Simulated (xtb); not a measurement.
# GFN1-xTB (ddCOSMO acetonitrile) run of C2H4ClFSi (SMILES FC(Cl)=C[SiH3])

Wanted: a structure relaxation of C2H4ClFSi. 

The results are computed with xtb 6.7.1.

## Step 1: The structure to begin with

C2H4ClFSi has 9 atoms, charge 0, and is taken as a singlet. SMILES: `FC(Cl)=C[SiH3]`. The shape was relaxed beforehand at GFN2-xTB. The run starts from this shape.

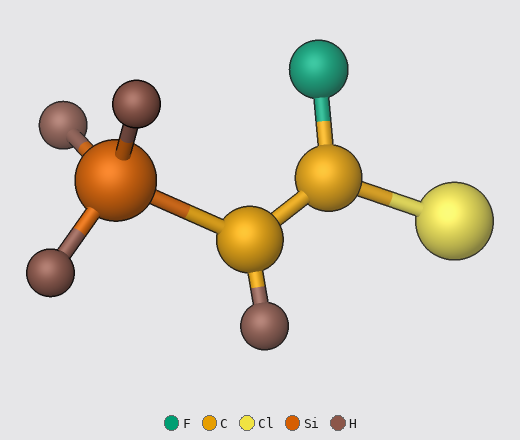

Viewed from a chosen angle; fluorine teal, carbon amber, chlorine yellow, silicon orange, hydrogen brown.

## Step 2: A structure relaxation at GFN1-xTB (ddCOSMO acetonitrile)

Input file xtb.inp:

```
$opt
   engine=inertial
   maxdispl=2
$end
```

Input file input.xyz:

```xyz
9

F     -1.50383000    -1.33900400     0.19309200
C     -1.36413900    -0.03247800     0.46066900
Cl    -2.81808000     0.62801000     1.11818700
C     -0.23928000     0.61253300     0.23190600
Si     1.27887100    -0.24942800    -0.49472900
H     -0.21268100     1.66084900     0.47559100
H      2.31558800     0.77766600    -0.59448600
H      1.69187400    -1.32368100     0.40615100
H      0.94017800    -0.78066700    -1.81348200
```

On the command line:

```
xtb input.xyz --opt tight --cosmo acetonitrile --gfn 1 --input xtb.inp -v --json | tee out.txt
```

Log:

```text
* xtb version 6.7.1
[...]
      * Solvation model:               COSMO
        Solvent                        acetonitrile
[...]
        Solvent mass                       4.1050E+01 g/mol
[...]
          :  # basis functions                  40          :
[...]
          :  # electrons                        30          :
[...]
          :  Hamiltonian                  GFN1-xTB          :
[...]
          :  net charge                          0          :
          :  unpaired electrons                  0          :
[...]
   *** convergence criteria satisfied after 11 iterations ***
[...]
   *** GEOMETRY OPTIMIZATION CONVERGED AFTER 106 CYCLES ***
[...]
   *** convergence criteria satisfied after 3 iterations ***
[...]
         ::                     SUMMARY                     ::
         :::::::::::::::::::::::::::::::::::::::::::::::::::::
         :: total energy             -17.636006808104 Eh    ::
         :: total w/o Gsasa/hb       -17.618808882242 Eh    ::
         :: gradient norm              0.000759581092 Eh/a0 ::
         :: HOMO-LUMO gap              4.267161706498 eV    ::
         ::.................................................::
         :: HOMO orbital eigv.       -12.010347659752 eV    ::
         :: LUMO orbital eigv.        -7.743185953254 eV    ::
         ::.................................................::
         :: SCC energy               -17.758622953872 Eh    ::
         :: -> electrostatic           0.023734987746 Eh    ::
         :: -> Gsolv                  -0.019314645663 Eh    ::
         ::    -> Gelec               -0.002116719801 Eh    ::
         ::    -> Gsasa               -0.017197925862 Eh    ::
         ::    -> Ghb                  0.000000000000 Eh    ::
         ::    -> Gshift               0.000000000000 Eh    ::
[...]
        15        2.0000           -0.4413722             -12.0103 (HOMO)
        16                         -0.2845568              -7.7432 (LUMO)
[...]
     #   Z sym  total        # sym  WBO       # sym  WBO       # sym  WBO
 ---------------------------------------------------------------------------
     1   9 F    1.160 --     2 C    0.889     5 Si   0.146
     2   6 C    3.821 --     4 C    1.754     3 Cl   1.050     1 F    0.889
                             5 Si   0.112
     3  17 Cl   1.232 --     2 C    1.050
     4   6 C    3.934 --     2 C    1.754     5 Si   1.019     6 H    0.951
     5  14 Si   4.149 --     4 C    1.019     7 H    0.938     9 H    0.937
                             8 H    0.937     1 F    0.146     2 C    0.112
     6   1 H    0.996 --     4 C    0.951
     7   1 H    0.987 --     5 Si   0.938
     8   1 H    0.991 --     5 Si   0.937
     9   1 H    0.991 --     5 Si   0.937
 ---------------------------------------------------------------------------
[...]
          | TOTAL ENERGY              -17.636006808104 Eh   |
          | GRADIENT NORM               0.000759581092 Eh/α |
          | HOMO-LUMO GAP               4.267161706498 eV   |
           -------------------------------------------------
[...]
```

Standard error:

```text
normal termination of xtb
```

Run time: 5.5 s. Hardware: 1 thread of AMD EPYC 7R43 (Zen 3), shared host.

Step by step:

| step | energy from the first frame kept (eV) |
| --- | --- |
| 0 | 0.0000 |
| 5 | -0.0207 |
| 10 | -0.0245 |
| 15 | -0.0272 |
| 20 | -0.0291 |
| 25 | -0.0312 |
| 30 | -0.0332 |
| 35 | -0.0363 |
| 40 | -0.0398 |
| 45 | -0.0427 |
| 50 | -0.0440 |
| 55 | -0.0464 |
| 60 | -0.0503 |
| 65 | -0.0571 |
| 70 | -0.0619 |
| 75 | -0.0640 |
| 80 | -0.0674 |
| 85 | -0.0732 |
| 90 | -0.0814 |
| 95 | -0.0858 |
| 100 | -0.0861 |
| 105 | -0.0861 |
| 106 | -0.0861 |

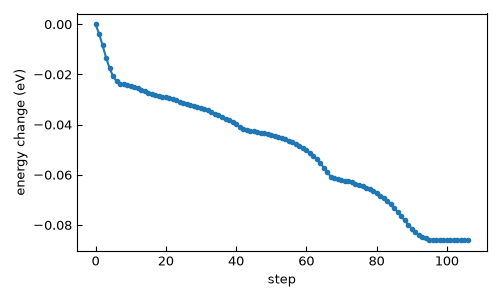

Energy along the run.

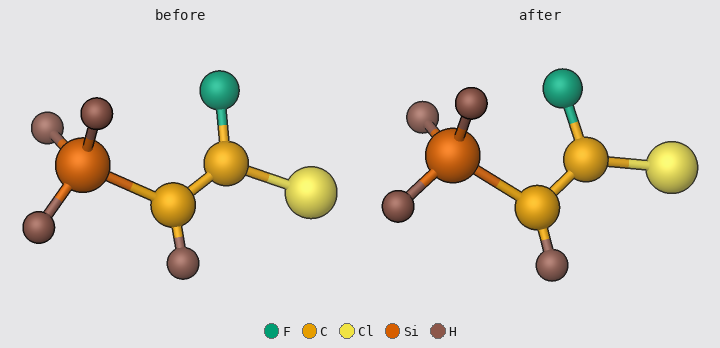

Before and after, at one scale.

After the run. Bond lengths: F1–C2 1.363 Å, C2–Cl3 1.688 Å, C2–C4 1.329 Å, C4–Si5 1.880 Å, C4–H6 1.083 Å, Si5–H7 1.452 Å, Si5–H8 1.449 Å, Si5–H9 1.448 Å. Some angles: F1–C2–Cl3 111.9°, F1–C2–C4 114.5°, Cl3–C2–C4 133.6°, C2–C4–Si5 108.0°, C2–C4–H6 118.6°, Si5–C4–H6 133.4°, C4–Si5–H7 109.7°, C4–Si5–H8 109.7°, C4–Si5–H9 109.7°, H7–Si5–H8 109.0°.

## Step 3: Summary of results

At GFN1-xTB (ddCOSMO acetonitrile):

| quantity | value |
| --- | --- |
| total energy at the end | -17.63601 Eh |
| dipole moment | 1.92 D |
| HOMO energy | -12.01 eV |
| LUMO energy | -7.74 eV |
| HOMO–LUMO gap | 4.27 eV |
| dispersion energy | -8.52 kJ/mol |
| solvent term in the energy | -50.7 kJ/mol |

**Reading.** At the final geometry: Bond lengths: F1–C2 1.363 Å, C2–Cl3 1.688 Å, C2–C4 1.329 Å, C4–Si5 1.880 Å, C4–H6 1.083 Å, Si5–H7 1.452 Å, Si5–H8 1.449 Å, Si5–H9 1.448 Å. Some angles: F1–C2–Cl3 111.9°, F1–C2–C4 114.5°, Cl3–C2–C4 133.6°, C2–C4–Si5 108.0°, C2–C4–H6 118.6°, Si5–C4–H6 133.4°, C4–Si5–H7 109.7°, C4–Si5–H8 109.7°, C4–Si5–H9 109.7°, H7–Si5–H8 109.0°. The optimisation took 106 steps and changed the energy by -0.086 eV. Mulliken charges run from -0.24 on F1 to +0.35 on C2.
